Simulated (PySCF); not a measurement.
**Geometry relaxation of C3H3F3O**

C3H3F3O (3,3,3-trifluoropropanal), SMILES O=CCC(F)(F)F, computed with B3LYP/pcSseg-1 tight geometry optimisation and Hessian, gas phase (PySCF 2.14.0).

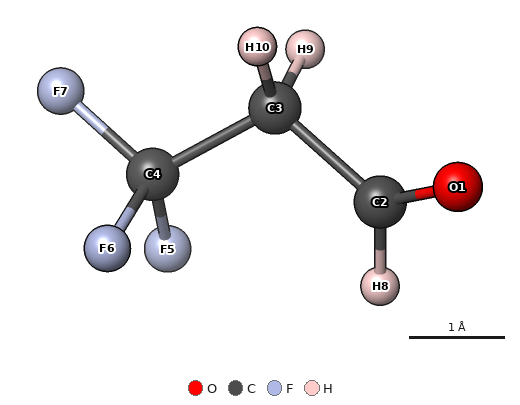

Figure 1. The starting structure (ball-and-stick view, seen at a tilt; atoms are numbered from 1 in the order of the input). Bond lengths as drawn: C–C 1.52 Å, C–F 1.34 Å, C–H 1.09 to 1.10 Å and C–O 1.19 Å.

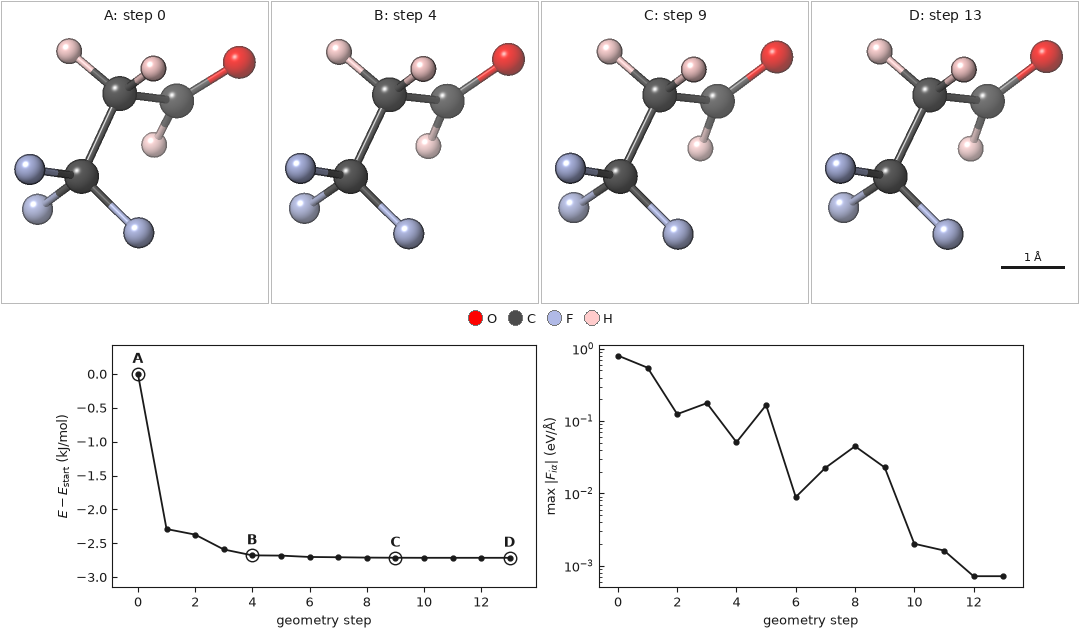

Figure 2. Frames of the relaxation (ball-and-stick view, seen at a tilt) above the curves, on which the letters mark them (steps are counted from 0).

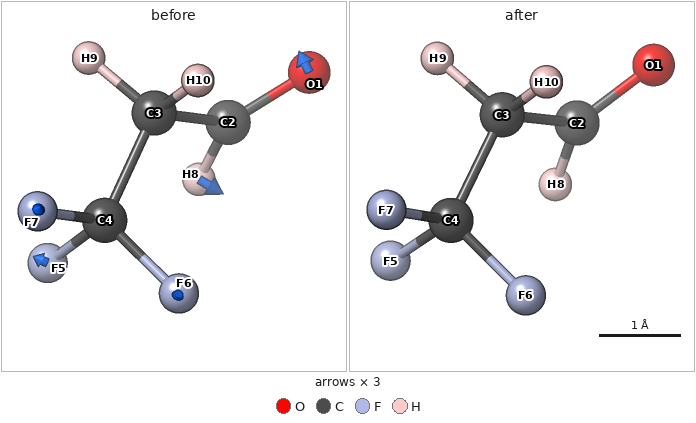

Figure 3. Before (left) and after (right) the relaxation, at one scale (ball-and-stick view, seen at a tilt). The blue arrows give the displacements, magnified 3 times. The largest move after the best rigid fit is that of H8, 0.12 Å. Largest moves by element: H 0.12 Å, O 0.10 Å, F 0.07 Å, C 0.02 Å. Among the contacts that change: C4–F5 1.341 → 1.354 Å, O1–C2 1.192 → 1.202 Å, C2–H8 1.104 → 1.112 Å, C3–C4 1.517 → 1.510 Å. Among the angles that change: C3–C2–H8 113.6° → 116.0°. The energy falls by 2.71 kJ/mol in 13 geometry steps. Largest force component: 0.8 eV/Å at the start, 0.00072 eV/Å at the end. (Atoms are counted from 1 in the order of the input.)

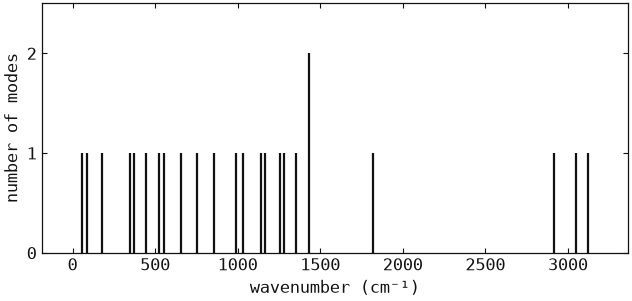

Figure 4. Harmonic vibrational wavenumbers from the force constants; neighbouring modes closer than 14 cm⁻¹ are counted in one stick. 24 modes from 57 to 3119 cm⁻¹, none imaginary.

The input and output of the run follow.

**Input file**
```
{"job": {"xc": "B3LYP", "basis": "pcSseg-1", "grid": 2, "temperatures": [350, 1000], "kind": "geom"}, "charge": 0, "multiplicity": 1}
O      1.150617    -1.894241     0.644838
C      0.687643    -0.820133     0.873074
C      0.743723     0.350161    -0.092085
C      0.926622     1.670818     0.631038
F     -0.060847     1.909766     1.506582
F      2.071742     1.719417     1.321550
F      0.943955     2.704685    -0.220441
H      0.153029    -0.592791     1.812347
H     -0.206512     0.393788    -0.632723
H      1.553830     0.213764    -0.811311
```

The first line tells a small driver script what to run in PySCF; the rest is the geometry in Å.

Launch command:
```bash
OMP_NUM_THREADS=1 python <driver script> task.json out
```

**Output**
```
step   0  E = -13356.4580856 eV  max force = 0.80316
step   1  E = -13356.4818147 eV  max force = 0.54648
step   2  E = -13356.4826675 eV  max force = 0.12478
step   3  E = -13356.4849390 eV  max force = 0.17697
step   4  E = -13356.4858432 eV  max force = 0.05105
step   5  E = -13356.4858793 eV  max force = 0.16638
step   6  E = -13356.4860891 eV  max force = 0.00892
step   7  E = -13356.4861325 eV  max force = 0.02262
step   8  E = -13356.4861853 eV  max force = 0.04493
step   9  E = -13356.4862061 eV  max force = 0.02288
step  10  E = -13356.4862167 eV  max force = 0.00202
step  11  E = -13356.4862173 eV  max force = 0.00163
step  12  E = -13356.4862175 eV  max force = 0.00072
step  13  E = -13356.4862175 eV  max force = 0.00072
harmonic wavenumbers (cm-1): 57.3 89.8 179.2 346.8 374.6 444.7 523.0 552.2 657.0 752.5 859.2 990.4 1032.0 1141.0 1164.5 1257.3 1279.2 1354.9 1426.1 1437.5 1821.8 2916.3 3046.8 3118.9
```

**Trajectory as extended XYZ (Å, eV, eV/Å), 11 of the 14 frames kept, from step=0 to step=13**
```
10
Properties=species:S:1:pos:R:3:forces:R:3 step=0 energy=-13356.45809
O     1.1506   -1.8942    0.6448    0.3456  -0.8032  -0.2062
C     0.6876   -0.8201    0.8731   -0.2772   0.7405   0.0725
C     0.7437    0.3502   -0.0921    0.1879   0.1494   0.1729
C     0.9266    1.6708    0.6310   -0.0487   0.0274  -0.3546
F    -0.0608    1.9098    1.5066   -0.5140  -0.0881   0.3527
F     2.0717    1.7194    1.3216    0.5239  -0.2171   0.2584
F     0.9440    2.7047   -0.2204   -0.0153   0.2763  -0.4533
H     0.1530   -0.5928    1.8123   -0.1240  -0.0993   0.2888
H    -0.2065    0.3938   -0.6327   -0.0849   0.0381  -0.0778
H     1.5538    0.2138   -0.8113    0.0066  -0.0240  -0.0536
10
Properties=species:S:1:pos:R:3:forces:R:3 step=1 energy=-13356.48181
O     1.0796   -1.9287    0.5604   -0.2036   0.5465   0.1774
C     0.6976   -0.8267    0.8810    0.1283  -0.4535   0.0397
C     0.7498    0.3604   -0.0679   -0.0532   0.0421  -0.0763
C     0.9162    1.6954    0.6224   -0.0143  -0.1360   0.0466
F    -0.1195    1.9450    1.4626    0.1334   0.0376  -0.0925
F     2.0471    1.7236    1.3654   -0.1072   0.0779  -0.0682
F     0.9778    2.7082   -0.2647    0.0033  -0.0552   0.1312
H     0.2573   -0.6284    1.8896    0.0802  -0.0703  -0.1830
H    -0.1982    0.3930   -0.6237    0.0369  -0.0014   0.0116
H     1.5560    0.2133   -0.7924   -0.0037   0.0122   0.0135
10
Properties=species:S:1:pos:R:3:forces:R:3 step=3 energy=-13356.48494
O     1.1468   -1.8999    0.6127    0.0757  -0.1770  -0.0713
C     0.6875   -0.8242    0.8810   -0.0328   0.1483  -0.0009
C     0.7437    0.3591   -0.0754    0.0055  -0.0064   0.0116
C     0.9254    1.6858    0.6232    0.0008   0.0529  -0.0069
F    -0.0814    1.9312    1.4931   -0.0375  -0.0197   0.0190
F     2.0746    1.7222    1.3300    0.0322  -0.0295   0.0193
F     0.9567    2.7092   -0.2507    0.0005   0.0115  -0.0426
H     0.1663   -0.6403    1.8423   -0.0452   0.0192   0.0824
H    -0.2055    0.4029   -0.6252   -0.0055   0.0011  -0.0031
H     1.5497    0.2093   -0.7981    0.0062  -0.0004  -0.0075
10
Properties=species:S:1:pos:R:3:forces:R:3 step=4 energy=-13356.48584
O     1.1356   -1.9053    0.5978    0.0152  -0.0510  -0.0185
C     0.6928   -0.8248    0.8817   -0.0097   0.0453  -0.0019
C     0.7422    0.3597   -0.0738    0.0106  -0.0001   0.0102
C     0.9226    1.6877    0.6228   -0.0046   0.0165  -0.0098
F    -0.0945    1.9400    1.4791   -0.0149  -0.0055   0.0088
F     2.0633    1.7178    1.3447    0.0151  -0.0106   0.0094
F     0.9715    2.7077   -0.2546   -0.0008   0.0036  -0.0135
H     0.1926   -0.6390    1.8563   -0.0080   0.0014   0.0213
H    -0.2084    0.4000   -0.6215   -0.0054   0.0014  -0.0043
H     1.5461    0.2115   -0.7996    0.0026  -0.0010  -0.0019
10
Properties=species:S:1:pos:R:3:forces:R:3 step=5 energy=-13356.48588
O     1.1005   -1.9182    0.5765   -0.0699   0.1664   0.0609
C     0.6956   -0.8257    0.8822    0.0357  -0.1336  -0.0034
C     0.7461    0.3600   -0.0717   -0.0072  -0.0024  -0.0016
C     0.9181    1.6902    0.6226    0.0055  -0.0170   0.0014
F    -0.1070    1.9424    1.4698    0.0022   0.0027  -0.0018
F     2.0531    1.7220    1.3547   -0.0045   0.0061  -0.0019
F     0.9735    2.7074   -0.2577    0.0004   0.0025   0.0048
H     0.2322   -0.6315    1.8765    0.0330  -0.0259  -0.0615
H    -0.2014    0.3954   -0.6257    0.0044  -0.0006   0.0015
H     1.5532    0.2132   -0.7945    0.0004   0.0017   0.0015
10
Properties=species:S:1:pos:R:3:forces:R:3 step=6 energy=-13356.48609
O     1.1169   -1.9117    0.5873   -0.0077   0.0089  -0.0001
C     0.6941   -0.8252    0.8820    0.0038  -0.0073   0.0038
C     0.7444    0.3599   -0.0726   -0.0011   0.0013  -0.0021
C     0.9203    1.6892    0.6226   -0.0005  -0.0077   0.0009
F    -0.1011    1.9407    1.4746    0.0031   0.0022  -0.0024
F     2.0585    1.7200    1.3496   -0.0035   0.0036  -0.0010
F     0.9720    2.7078   -0.2565    0.0005  -0.0004   0.0045
H     0.2132   -0.6357    1.8665    0.0030  -0.0007  -0.0041
H    -0.2045    0.3978   -0.6238    0.0017  -0.0002  -0.0002
H     1.5501    0.2124   -0.7968    0.0007   0.0002   0.0009
10
Properties=species:S:1:pos:R:3:forces:R:3 step=8 energy=-13356.48619
O     1.0921   -1.9191    0.5761   -0.0193   0.0449   0.0159
C     0.6955   -0.8256    0.8823    0.0089  -0.0347  -0.0011
C     0.7472    0.3598   -0.0722   -0.0004  -0.0012   0.0009
C     0.9175    1.6897    0.6226    0.0002  -0.0003   0.0016
F    -0.1081    1.9401    1.4699    0.0034   0.0004  -0.0025
F     2.0523    1.7233    1.3548   -0.0030   0.0007  -0.0015
F     0.9713    2.7080   -0.2567    0.0004  -0.0020   0.0032
H     0.2393   -0.6292    1.8777    0.0091  -0.0085  -0.0170
H    -0.1991    0.3946   -0.6280    0.0006   0.0005  -0.0004
H     1.5557    0.2136   -0.7936    0.0002   0.0002   0.0008
10
Properties=species:S:1:pos:R:3:forces:R:3 step=9 energy=-13356.48621
O     1.0897   -1.9196    0.5755   -0.0103   0.0229   0.0083
C     0.6953   -0.8256    0.8824    0.0047  -0.0181  -0.0027
C     0.7476    0.3598   -0.0721    0.0003  -0.0008   0.0008
C     0.9173    1.6898    0.6227    0.0004   0.0011  -0.0003
F    -0.1081    1.9397    1.4701   -0.0001  -0.0003   0.0000
F     2.0523    1.7241    1.3545    0.0001  -0.0009   0.0008
F     0.9704    2.7081   -0.2567    0.0005  -0.0004   0.0002
H     0.2410   -0.6290    1.8782    0.0042  -0.0042  -0.0074
H    -0.1982    0.3943   -0.6288    0.0002   0.0004  -0.0002
H     1.5567    0.2136   -0.7929   -0.0001   0.0002   0.0005
10
Properties=species:S:1:pos:R:3:forces:R:3 step=10 energy=-13356.48622
O     1.0846   -1.9207    0.5734   -0.0004  -0.0020  -0.0008
C     0.6960   -0.8257    0.8824   -0.0010   0.0018   0.0010
C     0.7478    0.3598   -0.0721    0.0004   0.0001   0.0008
C     0.9166    1.6899    0.6226   -0.0003   0.0019   0.0011
F    -0.1103    1.9402    1.4682    0.0020  -0.0002  -0.0012
F     2.0503    1.7241    1.3566   -0.0014  -0.0004  -0.0008
F     0.9715    2.7080   -0.2568    0.0006  -0.0012   0.0017
H     0.2478   -0.6280    1.8805    0.0000  -0.0004  -0.0014
H    -0.1977    0.3937   -0.6293   -0.0002   0.0006  -0.0005
H     1.5572    0.2140   -0.7926    0.0004  -0.0001   0.0001
10
Properties=species:S:1:pos:R:3:forces:R:3 step=12 energy=-13356.48622
O     1.0824   -1.9213    0.5725   -0.0007   0.0001  -0.0003
C     0.6959   -0.8257    0.8825   -0.0004  -0.0002  -0.0003
C     0.7481    0.3598   -0.0720    0.0001   0.0001   0.0000
C     0.9164    1.6900    0.6227    0.0003   0.0001   0.0002
F    -0.1106    1.9399    1.4682    0.0002   0.0000   0.0001
F     2.0500    1.7247    1.3566    0.0002  -0.0005   0.0004
F     0.9709    2.7080   -0.2569    0.0007   0.0001   0.0004
H     0.2496   -0.6277    1.8813   -0.0005  -0.0001  -0.0004
H    -0.1970    0.3934   -0.6298    0.0001   0.0004  -0.0002
H     1.5579    0.2141   -0.7921    0.0001   0.0000   0.0001
10
Properties=species:S:1:pos:R:3:forces:R:3 step=13 energy=-13356.48622
O     1.0824   -1.9213    0.5725   -0.0007   0.0001  -0.0003
C     0.6959   -0.8257    0.8825   -0.0004  -0.0002  -0.0003
C     0.7481    0.3598   -0.0720    0.0001   0.0001   0.0000
C     0.9164    1.6900    0.6227    0.0003   0.0001   0.0002
F    -0.1106    1.9399    1.4682    0.0002   0.0000   0.0001
F     2.0500    1.7247    1.3566    0.0002  -0.0005   0.0004
F     0.9709    2.7080   -0.2569    0.0007   0.0001   0.0004
H     0.2496   -0.6277    1.8813   -0.0005  -0.0001  -0.0004
H    -0.1970    0.3934   -0.6298    0.0001   0.0004  -0.0002
H     1.5579    0.2141   -0.7921    0.0001   0.0000   0.0001
```

**Summary**

| quantity | value |
| --- | --- |
| outcome | converged |
| wavenumbers, lowest and highest | 57 and 3119 cm⁻¹ |
| hardware | 1 CPU thread, shared host |
| wall time | 13 min |
| peak memory | 0.66 GiB |

Hardware used: one thread of Arm Neoverse V1. The machine was shared with other jobs.
